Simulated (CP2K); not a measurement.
# C2H6N2Si (SMILES C/N=C1\N[SiH2]1): PM6

Aim: the vertical singlet–triplet gap of C2H6N2Si at PM6, from 2 runs. 

Program for the calculation: CP2K 2026.2.

1 further run of the same task is left out (it didn't finish).

### 1 The structure to begin with

The species is C2H6N2Si (11 atoms), meant as a singlet with charge 0. SMILES: `C/N=C1\N[SiH2]1`. The coordinates come from a GFN2-xTB relaxation.

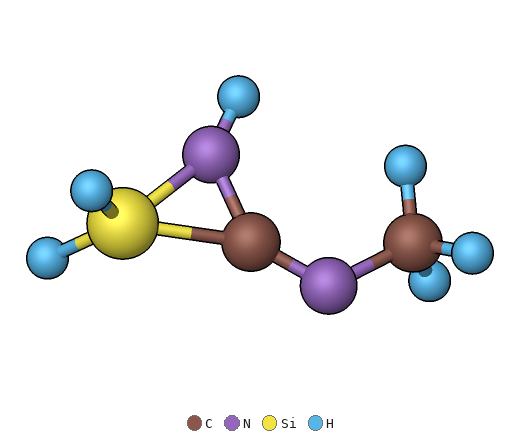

Viewed from a chosen angle; carbon brown, nitrogen purple, silicon yellow, hydrogen blue.

### 2 Energy and forces at PM6

Contents of qs.inp:

```
&GLOBAL
    PROJECT_NAME qs
    RUN_TYPE ENERGY_FORCE
    PRINT_LEVEL MEDIUM
&END GLOBAL
&FORCE_EVAL
    METHOD QUICKSTEP
    &DFT
        &QS
            METHOD PM6
            EPS_DEFAULT 1.0E-10
            &SE
                &COULOMB
                    CUTOFF [angstrom] 50
                    RC_RANGE [angstrom] 0
                &END COULOMB
                &EXCHANGE
                    CUTOFF [angstrom] 50
                    RC_RANGE [angstrom] 0
                &END EXCHANGE
            &END SE
        &END QS
        ! no periodic images
        &POISSON
            PERIODIC NONE
            POISSON_SOLVER ANALYTIC
        &END POISSON
        &SCF
            SCF_GUESS ATOMIC
            EPS_SCF 1.0E-07
            MAX_SCF 100
            ADDED_MOS 4
            &DIAGONALIZATION
                ALGORITHM STANDARD
            &END DIAGONALIZATION
            &MIXING
                METHOD DIRECT_P_MIXING
                ALPHA 0.4
            &END MIXING
        &END SCF
        ! extra output
        &PRINT
            &MOMENTS
                PERIODIC F
                REFERENCE COM
                MAX_MOMENT 1
            &END MOMENTS
            &MO ON
                ENERGIES T
                OCCUPATION_NUMBERS T
                NDIGITS 6
                &EACH
                    QS_SCF 0
                &END EACH
                ADD_LAST NUMERIC
            &END MO
            &HIRSHFELD OFF
            &END HIRSHFELD
        &END PRINT
    &END DFT
    &SUBSYS
        &CELL
            ABC 17.9 14.7 15.7
            PERIODIC NONE
        &END CELL
        &COORD
            C     -1.856360    -0.422490     0.650960
            N     -0.812510    -0.904850    -0.225120
            C      0.265440    -0.292100    -0.342640
            N      0.907370     0.847450     0.128940
            Si     1.969490     0.040530    -0.982900
            H     -1.942460    -1.106160     1.498060
            H     -1.689030     0.592910     1.029710
            H     -2.795150    -0.447580     0.096480
            H      0.628210     1.559190     0.786360
            H      3.139580    -0.587100    -0.389840
            H      2.185410     0.720220    -2.250020
        &END COORD
        &TOPOLOGY
            &CENTER_COORDINATES
            &END CENTER_COORDINATES
        &END TOPOLOGY
    &END SUBSYS
    &PRINT
        &FORCES ON
        &END FORCES
    &END PRINT
&END FORCE_EVAL
```

Started as:

```
OMP_NUM_THREADS=1 cp2k.psmp -i qs.inp -o qs.out
```

Standard output:

```text
CP2K| version string:                                       CP2K version 2026.2
[...]
 GLOBAL| Method name                                                        CP2K
[...]
 GLOBAL| Run type                                                   ENERGY_FORCE
[...]
                             - Atoms:                                         11
[...]
                             - Spherical basis functions:                     31
[...]
 Number of electrons:                                                         28
[...]
     1 P_Mix/Diag. 0.40E+00    0.0     0.77214877       -20.0958227508 -2.01E+01
[...]
    23 DIIS/Diag.  0.27E-07    0.0     0.00000005       -27.8273205305  4.97E-14
  *** SCF run converged in    23 steps ***
  Core-core repulsion energy [eV]:                           1930.98332379940189
  Core Hamiltonian energy [eV]:                             -1205.48852400016654
  Two-electron integral energy [eV]:                        -2965.42940090619641
  Electronic energy [eV]:                                   -2688.20322445326474
  Total energy [eV]:                                         -757.21990065386308
  Atomic reference energy [eV]:                               759.09370682084875
  Heat of formation [kcal/mol]:                                43.21100016508030
[...]
 SE_DIPOLE| Moment [Debye]         -2.09578568      -2.00688315      -0.40011589
 SE_DIPOLE| Derivative [a.u.]       0.00000000       0.00000000       0.00000000
 ENERGY| Total FORCE_EVAL ( QS ) energy [hartree]            -27.827320530463183
 FORCES| Atomic forces [hartree/bohr]
 FORCES|   Atom     x               y               z               |f|
 FORCES|      1 -1.01039295E-02  6.08580581E-03  9.56311843E-03   1.51848496E-02
 FORCES|      2 -2.88034855E-02 -2.93401410E-02 -6.04246028E-03   4.15571411E-02
 FORCES|      3  1.41331333E-02 -2.98496153E-02 -2.80875246E-02   4.33549770E-02
 FORCES|      4  4.20247491E-02  4.87630516E-02  1.33157447E-02   6.57360159E-02
 FORCES|      5 -4.62071286E-04  1.93636973E-02  1.37237011E-02   2.37382867E-02
 FORCES|      6 -2.94954899E-03 -3.44362128E-03  6.71599208E-03   8.10326579E-03
 FORCES|      7 -4.19943458E-03  3.11944965E-03  3.43118149E-03   6.25613486E-03
 FORCES|      8 -8.40958959E-03  6.62740760E-04 -2.07452897E-03   8.68700713E-03
 FORCES|      9 -5.26194885E-03 -6.27493944E-03 -2.04546737E-03   8.44078832E-03
 FORCES|     10  1.48718145E-03 -3.85543296E-03 -5.20904599E-03   6.64907754E-03
 FORCES|     11  2.54494455E-03 -5.23099506E-03 -3.29071051E-03   6.68347423E-03
 FORCES| Sum    -1.24900090E-16 -1.56125113E-17  3.60822483E-16
 FORCES| Total atomic force                                       3.82147416E-16
[...]
```

It took 0.51 s on 1 thread of Arm Neoverse N1, shared host; peak memory 0.14 GiB.

### 3 The triplet, same level

Contents of run.inp:

```
&FORCE_EVAL
    METHOD Quickstep
    &DFT
        MULTIPLICITY 3
        LSD T
        &QS
            METHOD PM6
            EPS_DEFAULT 1.0E-10
            &SE
                &COULOMB
                    CUTOFF [angstrom] 50
                    RC_RANGE [angstrom] 0
                &END COULOMB
                &EXCHANGE
                    CUTOFF [angstrom] 50
                    RC_RANGE [angstrom] 0
                &END EXCHANGE
            &END SE
        &END QS
        &POISSON
            PERIODIC NONE
            POISSON_SOLVER ANALYTIC
        &END POISSON
        &SCF
            SCF_GUESS ATOMIC
            EPS_SCF 1.0E-07
            MAX_SCF 100
            &DIAGONALIZATION
                ALGORITHM STANDARD
            &END DIAGONALIZATION
            &MIXING
                METHOD DIRECT_P_MIXING
                ALPHA 0.4
            &END MIXING
        &END SCF
        &PRINT
            &MOMENTS
                PERIODIC F
                REFERENCE COM
                MAX_MOMENT 1
            &END MOMENTS
            &MO ON
                ENERGIES T
                OCCUPATION_NUMBERS T
                NDIGITS 6
                &EACH
                    QS_SCF 0
                &END EACH
                ADD_LAST NUMERIC
            &END MO
            &HIRSHFELD OFF
            &END HIRSHFELD
        &END PRINT
    &END DFT
    &SUBSYS
        &CELL
            ABC 17.9 14.7 15.7
            PERIODIC NONE
        &END CELL
        &COORD
            C     -1.856360    -0.422490     0.650960
            N     -0.812510    -0.904850    -0.225120
            C      0.265440    -0.292100    -0.342640
            N      0.907370     0.847450     0.128940
            Si     1.969490     0.040530    -0.982900
            H     -1.942460    -1.106160     1.498060
            H     -1.689030     0.592910     1.029710
            H     -2.795150    -0.447580     0.096480
            H      0.628210     1.559190     0.786360
            H      3.139580    -0.587100    -0.389840
            H      2.185410     0.720220    -2.250020
        &END COORD
        &TOPOLOGY
            &CENTER_COORDINATES
            &END CENTER_COORDINATES
        &END TOPOLOGY
    &END SUBSYS
    &PRINT
        &FORCES ON
        &END FORCES
    &END PRINT
&END FORCE_EVAL
&GLOBAL
    PROJECT run
    RUN_TYPE ENERGY_FORCE
    PRINT_LEVEL MEDIUM
&END GLOBAL
```

Started as:

```
OMP_NUM_THREADS=1 cp2k.psmp -i run.inp > run.out 2>&1
```

Standard output:

```text
CP2K| version string:                                       CP2K version 2026.2
[...]
 GLOBAL| Method name                                                        CP2K
[...]
 GLOBAL| Run type                                                   ENERGY_FORCE
[...]
                             - Atoms:                                         11
[...]
                             - Spherical basis functions:                     31
[...]
 Number of electrons:                                                         15
[...]
     1 P_Mix/Diag. 0.40E+00    0.0     0.39431045       -20.0958227508 -2.01E+01
[...]
    55 DIIS/Diag.  0.60E-07    0.0     0.00000010       -27.7187742964 -2.34E-13
  *** SCF run converged in    55 steps ***
  Core-core repulsion energy [eV]:                           1930.98332379940189
  Core Hamiltonian energy [eV]:                             -1190.88357941041090
  Two-electron integral energy [eV]:                        -2988.73190360106855
  Electronic energy [eV]:                                   -2685.24953121094495
  Total energy [eV]:                                         -754.26620741154341
  Atomic reference energy [eV]:                               759.09370682084875
  Heat of formation [kcal/mol]:                               111.32478985699164
[...]
 SE_DIPOLE| Moment [Debye]          3.09621905      -1.84136141      -2.96345402
 SE_DIPOLE| Derivative [a.u.]       0.00000000       0.00000000       0.00000000
 ENERGY| Total FORCE_EVAL ( QS ) energy [hartree]            -27.718774296361886
 FORCES| Atomic forces [hartree/bohr]
 FORCES|   Atom     x               y               z               |f|
 FORCES|      1  7.32473031E-04  8.10536872E-03  2.10847151E-03   8.40709052E-03
 FORCES|      2 -7.37092107E-02 -4.86807158E-02  5.80632340E-03   8.85244216E-02
 FORCES|      3  5.64674347E-02  1.84521574E-02 -1.68249434E-02   6.17424652E-02
 FORCES|      4 -2.22756956E-02  4.48966534E-02  4.35025515E-02   6.63655640E-02
 FORCES|      5  5.81908373E-02 -6.40594924E-04 -3.02292065E-02   6.55773500E-02
 FORCES|      6 -3.33523272E-03 -5.57118919E-03  6.95752119E-03   9.51677610E-03
 FORCES|      7 -4.87383116E-03  3.70842556E-03  4.60861498E-03   7.66459277E-03
 FORCES|      8 -9.98183483E-03 -6.70029211E-04 -2.58129313E-03   1.03319427E-02
 FORCES|      9 -5.49239388E-03 -3.55768047E-03  2.28463169E-04   6.54795207E-03
 FORCES|     10  4.32164050E-03 -1.10153779E-02 -2.57486055E-03   1.21097082E-02
 FORCES|     11 -4.41865774E-05 -5.02701756E-03 -1.10016422E-02   1.20958253E-02
 FORCES| Sum     2.84494650E-16 -2.01227923E-16 -5.48172618E-16
 FORCES| Total atomic force                                       6.49556081E-16
[...]
```

Run time: 0.64 s. Hardware: 1 thread of Arm Neoverse N1, shared host; peak memory 0.14 GiB.

### 4 Summary of results

At PM6:

```
                                          quantity           value
                             singlet: total energy    -27.82732 Eh
                            singlet: dipole moment          2.93 D
                              singlet: HOMO energy        -8.98 eV
                              singlet: LUMO energy        -0.46 eV
                            singlet: HOMO–LUMO gap         8.51 eV
singlet: heat of formation at this unrelaxed shape   43.2 kcal/mol
                 singlet: largest force on an atom      3.380 eV/Å
                             triplet: total energy    -27.71877 Eh
                            triplet: dipole moment          4.66 D
       triplet: HOMO energy (highest over α and β)        -5.57 eV
triplet: heat of formation at this unrelaxed shape  111.3 kcal/mol
                 triplet: largest force on an atom      4.552 eV/Å
  vertical energy of the triplet above the singlet        2.954 eV
```

What this shows: At this shape the triplet lies 2.95 eV (285 kJ/mol) above the singlet. The largest force (singlet) is 3.38 eV/Å: the shape isn't a stationary point for this species at this level.
